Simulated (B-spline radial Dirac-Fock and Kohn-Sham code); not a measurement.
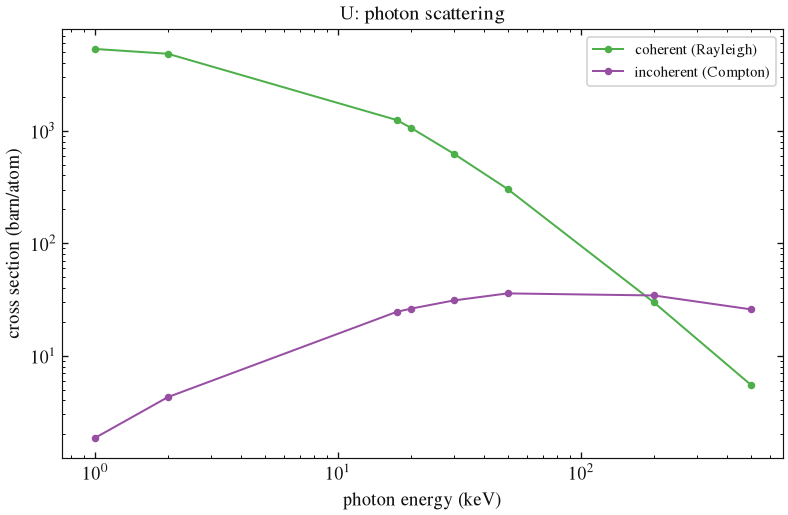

Coherent and incoherent photon scattering cross sections against photon energy, computed at the marked points and joined by straight lines. The figure is for neutral uranium ([Rn] 5f3 7s2 7p1), which is not the ground configuration. Computed with a B-spline radial atomic code: Thomson × f² and Klein–Nishina × S on Dirac–Fock densities, without anomalous dispersion.

Coherent scattering falls from 5340 b at 1.00 keV to 5.54 b at 500 keV. Incoherent scattering is largest at 50.0 keV among the points computed (35.8 b), and it overtakes the coherent part between 50.0 keV and 200 keV.
